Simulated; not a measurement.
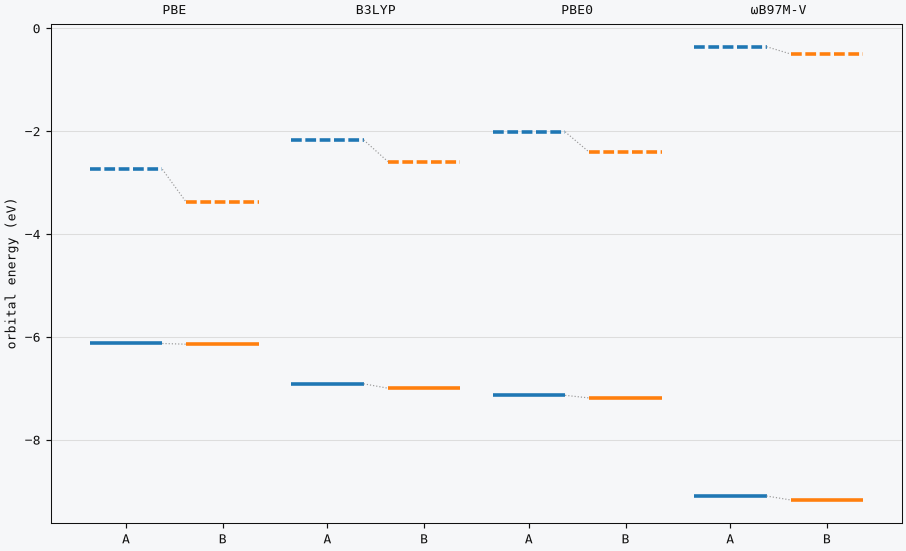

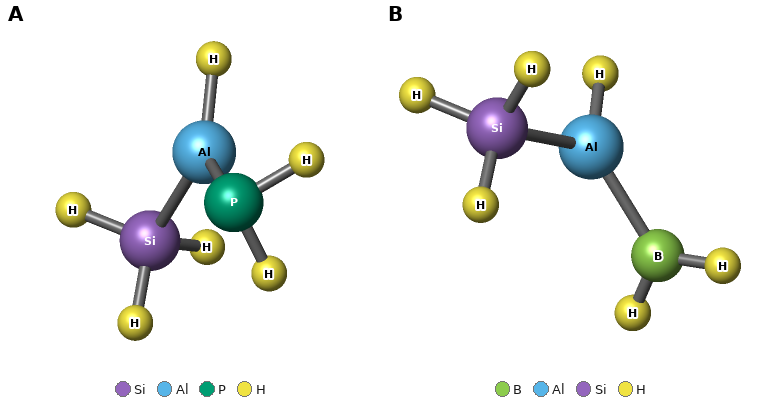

One change: A, AlSiPH₆ (SMILES [SiH3][AlH][PH2]), becomes B, AlBSiH₆ (SMILES [BH2][AlH][SiH3]). PH₂ on Al is replaced by BH₂. HOMO (solid) and LUMO (dashed) computed in def2-TZVPP at PBE0-D4/def2-TZVP geometries, both minima by their frequencies, gas phase.

What does the change do to HOMO and LUMO?

PBE: the HOMO hardly moves, the LUMO falls by 0.65 eV, and the separation goes from 3.39 to 2.76 eV. B3LYP: the HOMO falls by 0.09 eV, the LUMO falls by 0.42 eV, and the separation goes from 4.74 to 4.41 eV. PBE0: the HOMO falls by 0.05 eV, the LUMO falls by 0.40 eV, and the separation goes from 5.12 to 4.78 eV. ωB97M-V: the HOMO falls by 0.08 eV, the LUMO falls by 0.14 eV, and the separation goes from 8.74 to 8.67 eV.

Do the functionals agree on the effect?

They agree on the direction for both levels; the HOMO shift lies between −0.09 and −0.01 eV and the LUMO shift between −0.65 and −0.14 eV, while the separations themselves differ by up to 5.9 eV between functionals.
